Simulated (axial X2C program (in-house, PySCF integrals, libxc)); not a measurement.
**Relativistic diatomic calculation, with input and output: RbGa**

RbGa. The reference is closed-shell RbGa; the roots are vertical excitation energies. The distance is the PBE0 minimum at charge 0. Computed at this level: EOM-EE-CCSD, two-component X2C with atomic mean-field Coulomb and Gaunt terms, Rb dyall-acv3z, Ga dyall-acv3z (cores contracted) (axial X2C program (in-house, PySCF integrals, libxc)).

Input:
```
{"zs": [37, 31], "q": 0, "bas": ["dyall-acv3z", "dyall-acv3z"], "r0": 3.34, "eom": "ee", "thr": -1.0, "nmax": 88}
```

The line is the task of a batch: nuclear charges, charge, bases, a first guess of the distance and further settings. This report covers the levels named above. The log is that of the reference distance 3.462 Å.

Hardware: 1 thread of Arm Neoverse V2, 24 GiB of memory available, shared host.

The run was one of a batch that the task file lists, launched with:
```bash
python <driver script> task.json out
```

Log:
```
two-component X2C + atomic mean field  HF
basis functions 261  fitting functions 1419  grid points 5807
iter        total energy     max residual
   1      -4919.648210664     2.81e-01
   2      -4919.679967552     1.28e-02
   3      -4919.681019373     1.77e-02
   4      -4919.681734479     4.24e-03
   5      -4919.681887649     1.18e-03
   6      -4919.682283546     7.43e-03
   7      -4919.682691122     9.71e-03
   8      -4919.683076153     8.05e-03
   9      -4919.683362493     2.53e-03
  10      -4919.683458513     1.06e-03
  11      -4919.683462907     3.96e-04
  12      -4919.683464085     1.05e-04
  13      -4919.683464216     6.98e-05
  14      -4919.683464245     1.14e-05
  15      -4919.683464247     3.84e-06
  16      -4919.683464248     1.96e-06
converged
one-electron -7188.53776383  Coulomb 2269.61213502  exact exchange -174.22498655  xc functional 0.00000000  nuclear repulsion 175.32243239  atomic mean-field constant -1.85528127
correlated 12  virtual 374  natural virtual 88  E(MP2) -0.255621370  MP2 remainder -0.044084636
iter   CCSD correlation   residual
   1     -0.234331920   1.71e-01
   2     -0.242967145   9.14e-02
   3     -0.245560585   5.32e-02
   4     -0.245880160   3.29e-02
   5     -0.246140967   1.76e-02
   6     -0.246224511   1.12e-02
   7     -0.246254485   7.99e-03
   8     -0.246334825   6.65e-03
   9     -0.246350806   5.60e-03
  10     -0.246381351   4.78e-03
  11     -0.246376555   3.61e-03
  12     -0.246386692   2.54e-03
  13     -0.246399418   1.58e-03
  14     -0.246408008   1.04e-03
  15     -0.246412417   6.82e-04
  16     -0.246412302   3.85e-04
  17     -0.246411255   2.09e-04
  18     -0.246410585   1.33e-04
  19     -0.246410023   1.00e-04
  20     -0.246409696   8.21e-05
  21     -0.246409400   6.70e-05
  22     -0.246409152   5.39e-05
  23     -0.246408850   4.43e-05
  24     -0.246408523   3.45e-05
  25     -0.246408262   2.60e-05
  26     -0.246408108   1.95e-05
  27     -0.246408016   1.36e-05
  28     -0.246408035   8.96e-06
(T) -0.006553759259905985  T1 0.0871  D1 0.2128  max T2 0.087
EOM-EE-CCSD roots
2*Omega      energy/Eh   energy/eV  one-particle weight
    0       0.00509774      0.1387      0.958
    0       0.01101609      0.2998      0.929
    0       0.03147754      0.8565      0.959
    0       0.05932283      1.6143      0.757
    0       0.06019955      1.6381      0.130
    2       0.00832569      0.2266      0.957
    2       0.02623118      0.7138      0.949
    2       0.03490472      0.9498      0.937
    2       0.06327272      1.7217      0.023
    4       0.01617291      0.4401      0.939
    4       0.07368775      2.0051      0.356
    4       0.07795346      2.1212      0.509
    6       0.10264434      2.7931      0.863
```

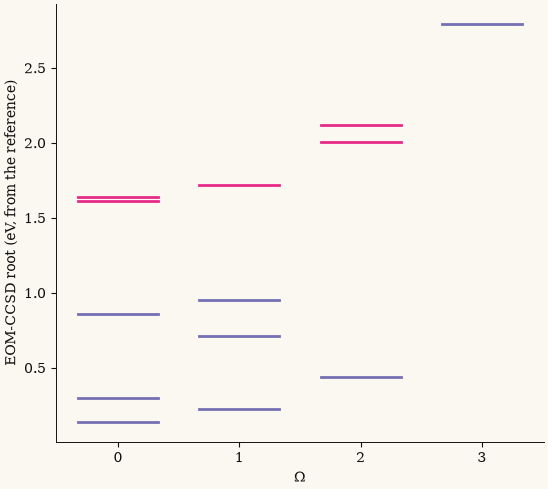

**Figure 1.** EOM-CCSD roots by Ω at 3.46 Å; roots whose one-particle weight is under 0.8 have the second colour. The lowest has Ω = 0 and lies at 0.139 eV, with one-particle weight 0.96. 5 of the 13 roots are less well described at this level.

Results in brief:

| quantity | value |
| --- | --- |
| outcome | converged |
| HF energy of the reference RbGa | −4919.68346 hartree |
| MP2 energy of the reference RbGa | −4919.93909 hartree |
| CCSD energy of the reference RbGa (with the MP2 share of the virtual spinors left out of the coupled-cluster step) | −4919.97396 hartree |
| CCSD(T) energy of the reference RbGa | −4919.98051 hartree |
| T1 diagnostic (spinor form; for a closed shell √2 times the usual value) | 0.087 |
| wall time | 40 s |
| peak memory | 0.81 GiB |
